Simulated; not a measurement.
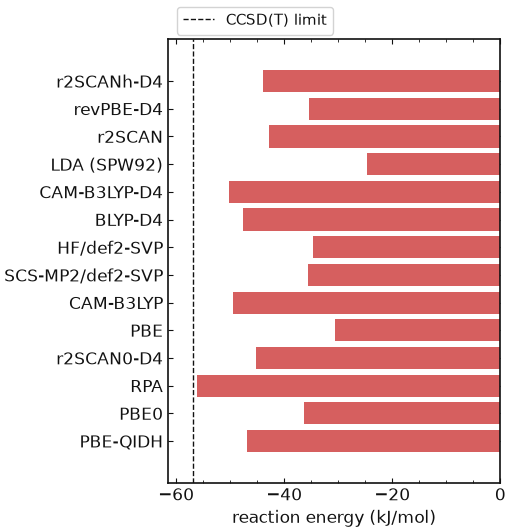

Electronic reaction energy of SiH₃TeF (F[SiH2][TeH]) + CH₆BNO (BOCN) → CH₅NTe (NC[TeH]) + BSiH₄OF (BO[SiH2]F) (SMILES in brackets) at several levels (functionals in def2-TZVPP unless a basis is named), isolated molecules at PBE0-D4 triple-zeta geometries, minima by their frequencies, no zero-point or thermal terms. The line is frozen-core CCSD(T) at the basis limit (MP2 extrapolated from triple and quadruple zeta, plus CCSD(T) less MP2 in a smaller set). RPA and PBE-QIDH hold a correlation term that converges slowly with the basis, so part of the distance to the limit is basis error. No dispersion term is added to r2SCAN, CAM-B3LYP, PBE, PBE0 and PBE-QIDH. The distance of HF/def2-SVP and SCS-MP2/def2-SVP to the limit includes basis error. Core potentials past Kr.

What do zero-point energy and temperature add?

Answer. Zero-point change −4.5 kJ/mol; at 298.15 K and 1 bar the CCSD(T) limit plus thermal terms gives an enthalpy of reaction of −60.2 and a free energy of −63.8 kJ/mol (harmonic PBE0-D4 modes, ideal gas).

Give the values.

Answer.
```
           level  kJ/mol  less CCSD(T) limit
      r2SCANh-D4   −44.0                13.0
       revPBE-D4   −35.4                21.5
          r2SCAN   −42.8                14.1
     LDA (SPW92)   −24.7                32.2
    CAM-B3LYP-D4   −50.2                 6.8
         BLYP-D4   −47.6                 9.4
     HF/def2-SVP   −34.7                22.2
SCS-MP2/def2-SVP   −35.5                21.4
       CAM-B3LYP   −49.5                 7.4
             PBE   −30.5                26.4
      r2SCAN0-D4   −45.3                11.7
             RPA   −56.2                 0.7
            PBE0   −36.3                20.6
        PBE-QIDH   −47.0                10.0
   CCSD(T) limit   −57.0                 0.0
```

Note: outer-core shells are correlated without core-valence functions, which makes the correlated values less sure; spin-orbit coupling is left out, and with Te it can shift these values; one conformer of each flexible molecule.
